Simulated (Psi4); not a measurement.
Run report: SnH2ClO2F, energy and gradient calculation

SnH2ClO2F, SMILES [OH][Sn]([OH])([F])[Cl], computed with TPSSh/def2-SVPD, RKS, core potentials def2 (Psi4 1.11).

The geometry comes from this level: PBE0-D4/def2-TZVP.

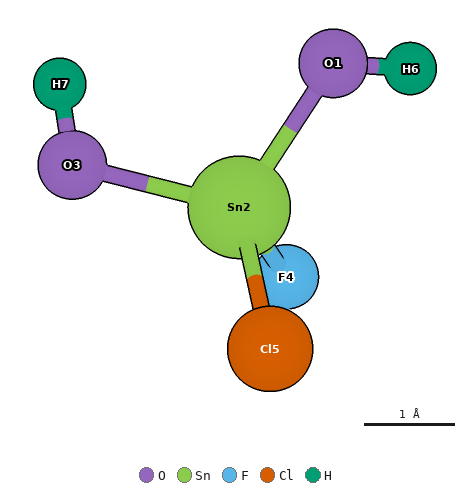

The structure (ball-and-stick view, seen at a tilt; atoms are numbered from 1 in the order of the input). Sticks mark near contacts. Bond lengths as drawn: Cl–Sn 2.28 Å, F–Sn 1.90 Å, H–O 0.96 Å and O–Sn 1.93 Å.

The input (input.inp)
```
memory 1.6 GB

molecule molecule1 {
  0 1
  O     -1.202700     0.265400     1.070600
  Sn     0.105700     0.137100    -0.348100
  O      1.749700    -0.555400     0.380100
  F     -0.622700    -1.059600    -1.637000
  Cl     0.535300     2.091100    -1.441600
  H     -2.105300     0.140800     0.762000
  H      1.601300    -1.087200     1.168300
  units angstrom
  symmetry c1
}

set {
  basis def2-SVPD
  scf_type df
  guess core
}

gradient("tpssh")
```

Machine: 1 thread of Intel Xeon (Sapphire Rapids), 16 GiB of memory available, shared host.

Command:
```bash
psi4 -n 1 input.inp input.out
```

What the program printed
```
Psi4 1.11 release

gradient() will perform analytic gradient computation.

   => Loading Basis Set <=

    Name: DEF2-SVPD
    Role: ORBITAL
    Keyword: BASIS

    !!!  WARNING: ECP capability is in beta. Please check occupations closely.  !!!

         ---------------------------------------------------------
                                   SCF
                              RKS Reference
                        1 Threads,   1525 MiB Core
         ---------------------------------------------------------

  ==> Geometry <==

    Molecular point group: c1
    Full point group: C1

    Geometry (in Angstrom), charge = 0, multiplicity = 1:

       Center              X                  Y                   Z               Mass
    ------------   -----------------  -----------------  -----------------  -----------------
         O           -1.336450892797    -0.041702538838     1.542519388711    15.994914619570
         SN          -0.028050892797    -0.170002538838     0.123819388711   119.902201630000
         O            1.615949107203    -0.862502538838     0.852019388711    15.994914619570
         F           -0.756450892797    -1.366702538838    -1.165080611289    18.998403162730
         CL           0.401549107203     1.783997461162    -0.969680611289    34.968852682000
         H           -2.239050892797    -0.166302538838     1.233919388711     1.007825032230
         H            1.467549107203    -1.394302538838     1.640219388711     1.007825032230

  Running in c1 symmetry.

  Rotational constants: A =      0.09683  B =      0.05995  C =      0.05809 [cm^-1]
  Rotational constants: A =   2903.02199  B =   1797.14987  C =   1741.54126 [MHz]
  Nuclear repulsion =  366.949026500328330

  Charge       = 0
  Multiplicity = 1
  Electrons    = 66
  Nalpha       = 33
  Nbeta        = 33

  ==> Algorithm <==

  SCF Algorithm Type is DF.
  DIIS enabled.
  MOM disabled.
  Fractional occupation disabled.
  Guess Type is CORE.
  Energy threshold   = 1.00e-08
  Density threshold  = 1.00e-08
  Integral threshold = 1.00e-12

  ==> Primary Basis <==

  Basis Set: DEF2-SVPD
    Blend: DEF2-SVPD
    Number of shells: 58
    Number of basis functions: 144
    Number of Cartesian functions: 155
    Spherical Harmonics?: true
    Max angular momentum: 2

  Core potential: DEF2-SVPD
    Number of shells: 4
    Number of ECP primitives: 18
    Number of ECP core electrons: 28
    Max angular momentum: 3

  ==> DFT Potential <==

   => LibXC <=

    Version 7.1.2

   => Composite Functional: TPSSH <=

    TPSSh Hyb-GGA Exchange-Correlation Functional

    Deriv               =              1
    GGA                 =           TRUE
    Meta                =           TRUE

    Exchange Hybrid     =           TRUE
    MP2 Hybrid          =          FALSE

   => Exchange Functionals <=

    0.9000   Tao, Perdew, Staroverov & Scuseria

   => Exact (HF) Exchange <=

    0.1000               HF

   => Correlation Functionals <=

    1.0000   Tao, Perdew, Staroverov & Scuseria

   => LibXC Density Thresholds  <==

    XC_HYB_MGGA_XC_TPSSH:  1.00E-15

   => Molecular Quadrature <=

    Radial Scheme          =       TREUTLER
    Pruning Scheme         =           NONE
    Nuclear Scheme         =       TREUTLER

    Blocking Scheme        =         OCTREE
    BS radius alpha        =              1
    Pruning alpha          =              1
    Radial Points          =             75
    Spherical Points       =            302
    Total Points           =         152420
    Total Blocks           =           1204
    Max Points             =            256
    Max Functions          =            141
    Weights Tolerance      =       1.00E-15

   => Loading Basis Set <=

    Name: (DEF2-SVPD AUX)
    Role: JKFIT
    Keyword: DF_BASIS_SCF

  ==> Integral Setup <==

  DFHelper Memory: AOs need 0.101 GiB; user supplied 0.101 GiB.
  SCF_SUBTYPE=INCORE selected. In-core MEM_DF algorithm will be used.
  Using in-core AOs.

  ==> MemDFJK: Density-Fitted J/K Matrices <==

    J tasked:                   Yes
    K tasked:                   Yes
    wK tasked:                   No
    Memory [MiB]:               102
    Algorithm:                 Core
    Schwarz Cutoff:           1E-12
    Mask sparsity (%):       2.3148
    Fitting Condition:        1E-10

   => Auxiliary Basis Set <=

  Basis Set: (DEF2-SVPD AUX)
    Blend: DEF2-UNIVERSAL-JKFIT
    Number of shells: 171
    Number of basis functions: 613
    Number of Cartesian functions: 783
    Spherical Harmonics?: true
    Max angular momentum: 5

  Cached 50.0% of DFT collocation blocks in 0.615 [GiB].

  Minimum eigenvalue in the overlap matrix is 4.8971636532E-04.
  Reciprocal condition number of the overlap matrix is 6.3366440464E-05.
    Using symmetric orthogonalization.

  ==> Pre-Iterations <==

  SCF Guess: Core (One-Electron) Hamiltonian.

   -------------------------------------------------------
    Irrep   Nso     Nmo     Nalpha   Nbeta   Ndocc  Nsocc
   -------------------------------------------------------
     A        144     144      33      33      33       0
   -------------------------------------------------------
    Total     144     144      33      33      33       0
   -------------------------------------------------------

  ==> Iterations <==

                           Total Energy        Delta E     RMS |[F,P]|

   @DF-RKS iter   1:  -885.29775099185497   -8.85298e+02   9.37322e-02 ADIIS/DIIS
   @DF-RKS iter   2:  -785.27484462835423    1.00023e+02   7.15331e-02 ADIIS/DIIS
   @DF-RKS iter   3:  -905.62806548885101   -1.20353e+02   3.14134e-02 ADIIS/DIIS
   @DF-RKS iter   4:  -894.55026855810615    1.10778e+01   4.34971e-02 ADIIS/DIIS
   @DF-RKS iter   5:  -922.97677488842407   -2.84265e+01   1.78769e-02 ADIIS/DIIS
   @DF-RKS iter   6:  -919.13772018800682    3.83905e+00   2.25356e-02 ADIIS/DIIS
   @DF-RKS iter   7:  -925.08139669443972   -5.94368e+00   7.03911e-03 ADIIS/DIIS
   @DF-RKS iter   8:  -925.50241772444735   -4.21021e-01   4.28201e-03 ADIIS/DIIS
   @DF-RKS iter   9:  -925.70765532960331   -2.05238e-01   4.20194e-04 ADIIS/DIIS
   @DF-RKS iter  10:  -925.70760240933703    5.29203e-05   4.65348e-04 ADIIS/DIIS
   @DF-RKS iter  11:  -925.70920390448771   -1.60150e-03   1.74647e-04 ADIIS/DIIS
   @DF-RKS iter  12:  -925.70945894517956   -2.55041e-04   3.30329e-05 DIIS
   @DF-RKS iter  13:  -925.70947308469295   -1.41395e-05   3.69078e-06 DIIS
   @DF-RKS iter  14:  -925.70947320408720   -1.19394e-07   2.19826e-06 DIIS
   @DF-RKS iter  15:  -925.70947325379541   -4.97082e-08   2.72579e-07 DIIS
   @DF-RKS iter  16:  -925.70947325458826   -7.92852e-10   5.73735e-08 DIIS
   @DF-RKS iter  17:  -925.70947325460793   -1.96678e-11   4.38228e-08 DIIS
   @DF-RKS iter  18:  -925.70947325462134   -1.34150e-11   8.58314e-09 DIIS
  Energy and wave function converged.

  ==> Post-Iterations <==

   Electrons on quadrature grid:
      Ntotal   =   65.9999812172 ; deviation = -1.878e-05

    Orbital Energies [Eh]
    ---------------------

    Doubly Occupied:

       1A   -101.386736     2A    -24.601738     3A    -19.105845
       4A    -19.105827     5A     -9.410087     6A     -7.164159
       7A     -7.156383     8A     -7.156328     9A     -5.106503
      10A     -3.462121    11A     -3.461070    12A     -3.459995
      13A     -1.140834    14A     -1.090670    15A     -1.080749
      16A     -1.066776    17A     -1.066337    18A     -1.045472
      19A     -0.971866    20A     -0.954040    21A     -0.815643
      22A     -0.554766    23A     -0.496929    24A     -0.461775
      25A     -0.417613    26A     -0.396903    27A     -0.390308
      28A     -0.368118    29A     -0.358837    30A     -0.341771
      31A     -0.338046    32A     -0.330499    33A     -0.328976

    Virtual:

      34A     -0.112368    35A     -0.006426    36A     -0.006000
      37A      0.006515    38A      0.026574    39A      0.057983
      40A      0.065536    41A      0.073345    42A      0.077368
      43A      0.082112    44A      0.090728    45A      0.096856
      46A      0.111466    47A      0.118958    48A      0.131659
      49A      0.148334    50A      0.153301    51A      0.162236
      52A      0.171840    53A      0.185948    54A      0.193314
      55A      0.212867    56A      0.223826    57A      0.238476
      58A      0.251310    59A      0.271728    60A      0.278865
      61A      0.288951    62A      0.291875    63A      0.301986
      64A      0.306270    65A      0.325246    66A      0.327254
      67A      0.351504    68A      0.354614    69A      0.365773
      70A      0.375286    71A      0.389092    72A      0.397388
      73A      0.424609    74A      0.437512    75A      0.439609
      76A      0.460321    77A      0.477018    78A      0.496431
      79A      0.530619    80A      0.541996    81A      0.553192
      82A      0.578748    83A      0.587277    84A      0.611082
      85A      0.642904    86A      0.650106    87A      0.669241
      88A      0.699306    89A      0.721142    90A      0.730523
      91A      0.746895    92A      0.797056    93A      0.807649
      94A      0.820100    95A      0.849895    96A      0.855880
      97A      0.876915    98A      0.966921    99A      0.973087
     100A      0.984174   101A      1.003240   102A      1.053658
     103A      1.079029   104A      1.100188   105A      1.113677
     106A      1.156983   107A      1.206055   108A      1.252912
     109A      1.303396   110A      1.365472   111A      1.405600
     112A      1.473593   113A      1.517729   114A      1.609881
     115A      1.616713   116A      1.704199   117A      1.720516
     118A      1.782903   119A      1.787701   120A      1.838993
     121A      1.941519   122A      1.969403   123A      1.975271
     124A      2.272573   125A      2.281392   126A      2.819854
     127A      2.829724   128A      2.836001   129A      2.882522
     130A      2.991175   131A      3.000058   132A      3.003688
     133A      3.017160   134A      3.343704   135A      3.350840
     136A      3.383262   137A      3.396266   138A      3.399089
     139A      3.864783   140A      3.873132   141A     15.792111
     142A     16.144350   143A     16.250619   144A     52.477109

    Final Occupation by Irrep:
              A
    DOCC [    33 ]
    NA   [    33 ]
    NB   [    33 ]

  @DF-RKS Final Energy:  -925.70947325462134

   => Energetics <=

    Nuclear Repulsion Energy =            366.9490265003283298
    One-Electron Energy =               -2090.1110380567110951
    Two-Electron Energy =                 864.9675635038868222
    DFT Exchange-Correlation Energy =     -67.5150252021253294
    Empirical Dispersion Energy =           0.0000000000000000
    VV10 Nonlocal Energy =                  0.0000000000000000
    Total Energy =                       -925.7094732546213436

Computation Completed

Properties will be evaluated at   0.000000,   0.000000,   0.000000 [a0]

Properties computed using the SCF density matrix

 Multipole Moments:

 ------------------------------------------------------------------------------------
     Multipole            Electronic (a.u.)      Nuclear  (a.u.)        Total (a.u.)
 ------------------------------------------------------------------------------------

 L = 1.  Multiply by 2.5417464519 to convert [e a0] to [Debye]
 Dipole X            :         -2.0296357            1.6358246           -0.3938111
 Dipole Y            :        -10.5039594           10.3808938           -0.1230656
 Dipole Z            :          4.8145157           -4.1872936            0.6272221
 Magnitude           :                                                    0.7507596

 ------------------------------------------------------------------------------------

	total time  =         47 seconds =       0.78 minutes

         ------------------------------------------------------------
                                   SCF GRAD
         ------------------------------------------------------------

  ==> Geometry <==

    Molecular point group: c1
    Full point group: C1

    Geometry (in Angstrom), charge = 0, multiplicity = 1:

       Center              X                  Y                   Z               Mass
    ------------   -----------------  -----------------  -----------------  -----------------
         O           -1.336450892797    -0.041702538838     1.542519388711    15.994914619570
         SN          -0.028050892797    -0.170002538838     0.123819388711   119.902201630000
         O            1.615949107203    -0.862502538838     0.852019388711    15.994914619570
         F           -0.756450892797    -1.366702538838    -1.165080611289    18.998403162730
         CL           0.401549107203     1.783997461162    -0.969680611289    34.968852682000
         H           -2.239050892797    -0.166302538838     1.233919388711     1.007825032230
         H            1.467549107203    -1.394302538838     1.640219388711     1.007825032230

  Nuclear repulsion =  366.949026500328330

  ==> Basis Set <==

  Basis Set: DEF2-SVPD
    Blend: DEF2-SVPD
    Number of shells: 58
    Number of basis functions: 144
    Number of Cartesian functions: 155
    Spherical Harmonics?: true
    Max angular momentum: 2

  Core potential: DEF2-SVPD
    Number of shells: 4
    Number of ECP primitives: 18
    Number of ECP core electrons: 28
    Max angular momentum: 3

  ==> DFJKGrad: Density-Fitted SCF Gradients <==

    Gradient:                    1
    J tasked:                  Yes
    K tasked:                  Yes
    wK tasked:                  No
    Integrals threads:           1
    Memory [MiB]:             1144
    Schwarz Cutoff:          1E-12
    Fitting Condition:       1E-10

   => Auxiliary Basis Set <=

  Basis Set: (DEF2-SVPD AUX)
    Blend: DEF2-UNIVERSAL-JKFIT
    Number of shells: 171
    Number of basis functions: 613
    Number of Cartesian functions: 783
    Spherical Harmonics?: true
    Max angular momentum: 5

  ==> DFT Potential <==

   => LibXC <=

    Version 7.1.2

   => Composite Functional: TPSSH <=

    TPSSh Hyb-GGA Exchange-Correlation Functional

    Deriv               =              1
    GGA                 =           TRUE
    Meta                =           TRUE

    Exchange Hybrid     =           TRUE
    MP2 Hybrid          =          FALSE

   => Exchange Functionals <=

    0.9000   Tao, Perdew, Staroverov & Scuseria

   => Exact (HF) Exchange <=

    0.1000               HF

   => Correlation Functionals <=

    1.0000   Tao, Perdew, Staroverov & Scuseria

   => LibXC Density Thresholds  <==

    XC_HYB_MGGA_XC_TPSSH:  1.00E-15

   => Molecular Quadrature <=

    Radial Scheme          =       TREUTLER
    Pruning Scheme         =           NONE
    Nuclear Scheme         =       TREUTLER

    Blocking Scheme        =         OCTREE
    BS radius alpha        =              1
    Pruning alpha          =              1
    Radial Points          =             75
    Spherical Points       =            302
    Total Points           =         152420
    Total Blocks           =           1204
    Max Points             =            256
    Max Functions          =            141
    Weights Tolerance      =       1.00E-15

  -Total Gradient:
     Atom            X                  Y                   Z
    ------   -----------------  -----------------  -----------------
       1        0.005622391193    -0.001925200431    -0.015686275181
       2       -0.001257352214    -0.004950413842     0.000096904691
       3       -0.017453200094     0.002127231250    -0.001396072826
       4        0.007793653094     0.013071110788     0.014490487758
       5       -0.003273214181    -0.013917024923     0.007957364340
       6        0.008035704449     0.000704716673     0.001533260615
       7        0.000115754768     0.004874671002    -0.006684137167

	total time  =         10 seconds =       0.17 minutes

    Psi4 run time: 0:00:56.71
```

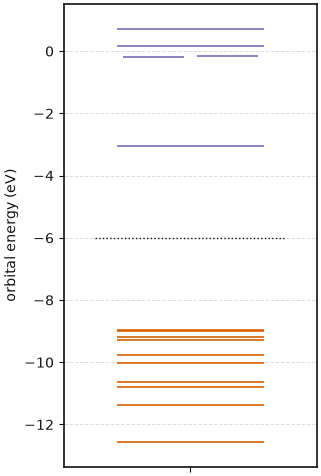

Orbital energies near the frontier; the dotted line parts filled from empty levels, and levels within 0.02 eV of each other stand side by side. Highest filled −8.95 eV, lowest empty −3.06 eV, 5.89 eV apart.

Key numbers

```tsv
quantity	value
outcome	converged
total energy	−925.709473 hartree
basis functions	144
largest force	1.081 eV/Å
HOMO	−8.95 eV
LUMO	−3.06 eV
dipole moment	1.91 D
wall time	59 s
peak memory	0.94 GiB
```
